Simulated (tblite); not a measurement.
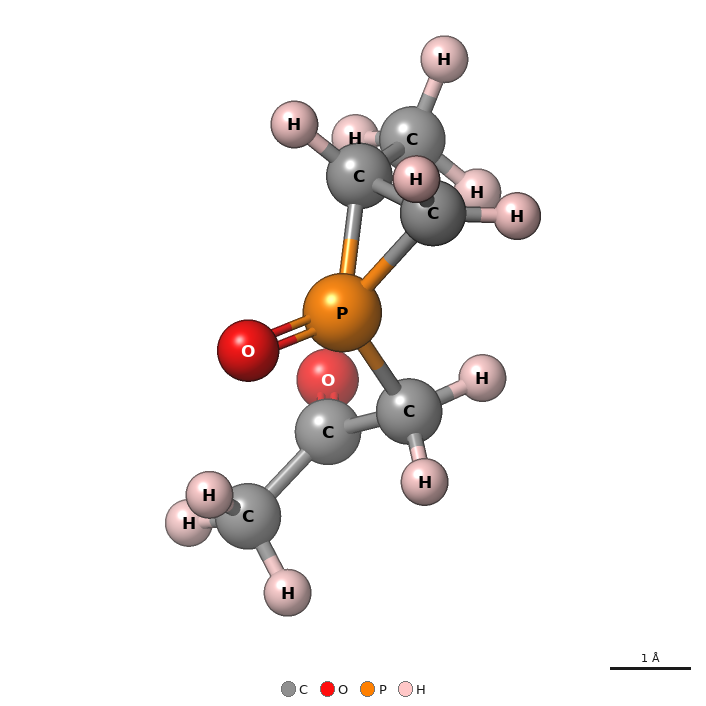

Distant atoms are faded towards the background colour. Computed geometry: GFN2-xTB optimisation. A GFN2-xTB frequency run at this geometry shows a minimum. Masses are those of the most abundant isotopes; constants are for the rigid equilibrium geometry.

Classify the rotor and give the rotational constants (GHz).

Answer. An asymmetric top (C1): A = 2.04, B = 1.15, C = 0.861 GHz. Ray's parameter κ is −0.51, nearer the prolate limit.

The GFN2-xTB harmonic vibrations run behind this (20 atoms in its input) took 0.64 s on one thread of Intel Xeon 6975P-C, with a peak memory of 0.18 GiB. The host was shared, so the time is rough.
